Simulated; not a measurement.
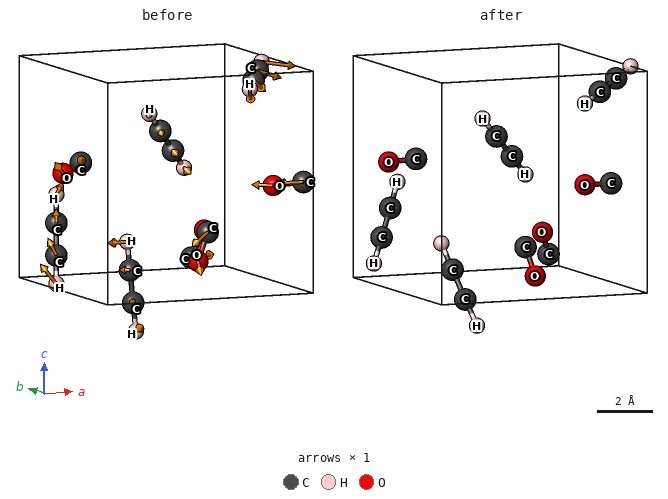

The structure of an amorphous cell of composition H2C3O before (left) and after (right) a relaxation, at one scale. The orange arrows give the displacements, at their true length.

Style: ball-and-stick. Shown: the cell of the calculation, slightly off an axis.

The cell holds 4 C2H2 + 4 CO. The run prepares the start of a later molecular dynamics calculation, from a guessed geometry.

Level of theory: DFT PBE-D3(BJ), scalar-relativistic, plane waves, PAW.

Input
```yaml
crystal:
  lattice:
    - [8.258241, 0.0, 0.0]
    - [0.0, 8.258241, 0.0]
    - [0.0, 0.0, 8.258241]
  atoms:
    - { symbol: C, position: [0.1079205, 0.8306519, 0.2609929] }
    - { symbol: C, position: [0.0901501, 0.7891041, 0.120831] }
    - { symbol: H, position: [0.0745752, 0.7526893, -0.0020145] }
    - { symbol: H, position: [0.1234954, 0.8670667, 0.3838385] }
    - { symbol: C, position: [0.7214931, 0.0271769, 0.970132] }
    - { symbol: C, position: [0.7956605, 0.1518529, 0.995478] }
    - { symbol: H, position: [0.8606649, 0.2611259, 1.0176927] }
    - { symbol: H, position: [0.6564886, -0.0820961, 0.9479173] }
    - { symbol: C, position: [0.2713291, 0.0342477, 0.7654105] }
    - { symbol: C, position: [0.3592871, 0.095956, 0.6646989] }
    - { symbol: H, position: [0.4363784, 0.1500405, 0.5764297] }
    - { symbol: H, position: [0.1942379, -0.0198369, 0.8536797] }
    - { symbol: C, position: [0.2848737, 0.4097374, 0.0903747] }
    - { symbol: C, position: [0.2974425, 0.4032044, -0.0562087] }
    - { symbol: H, position: [0.3084585, 0.3974786, -0.1846825] }
    - { symbol: H, position: [0.2738577, 0.4154633, 0.2188485] }
    - { symbol: O, position: [0.8277611, 0.0528983, 0.4878511] }
    - { symbol: C, position: [0.9644974, 0.0288274, 0.4991263] }
    - { symbol: O, position: [0.4778741, 0.0894195, 0.1600194] }
    - { symbol: C, position: [0.5349714, 0.1126567, 0.2849326] }
    - { symbol: O, position: [0.0139686, 0.5372762, 0.526144] }
    - { symbol: C, position: [0.1304185, 0.6063035, 0.5589775] }
    - { symbol: O, position: [0.6451415, 0.4066163, 0.25331] }
    - { symbol: C, position: [0.5963565, 0.4392409, 0.1269809] }
basis:
  ecutwfc: 420.0
kpoints:
  mp_grid: { grid: [1, 1, 1] }
hamiltonian:
  xc: pbe
  dispersion: d3bj
scf:
  occupations: { method: fermi_dirac, width: 0.02 }
  lower_state_search: "off"
relax:
  f_tol: 0.3
  max_steps: 15
  adjacent_minimum: "off"
```

Launched with:
```bash
dft run input.yaml --threads 1 --pin off --max-ram 3072MiB --backend cpu --events-out ev --progress --plain --runs-dir out
```

Q: What changed between the two?

A: The relaxation stopped without meeting its thresholds, so the last structure isn't shown to be converged. The largest moves, 1.31 Å, are those of H7 and C24. H7 goes roughly along [3 −1 0]. Largest moves by element: H 1.31 Å, C 1.30 Å, O 0.84 Å. The cell stays as it was. Some distances before and after: O19–C20 1.150 → 1.133 Å, C13–H16 1.066 → 1.080 Å, O17–C18 1.150 → 1.138 Å, C10–H11 1.066 → 1.075 Å. Over 12 accepted moves (13 points after the start) the energy falls by 52.1 meV per atom. The largest force component goes from 2 to 1.3 eV/Å. The line search rejected the trial step at point 8 of the run, counted from 0. The forces were under the threshold at step 6 (counted from 0), but the run went on from there.

Limits of the set-up: the periodic images lie only 8.3 Å apart, so the values are limited by the cell's size.

Cost: the PBE-D3(BJ) relaxation behind this (24 atoms in its input) lasted 3.5 min of wall time on one thread of Intel Xeon at 2.5 GHz (Skylake/Cascade Lake), with a peak memory of 0.51 GiB. The host was shared with other jobs. The program was a development build.
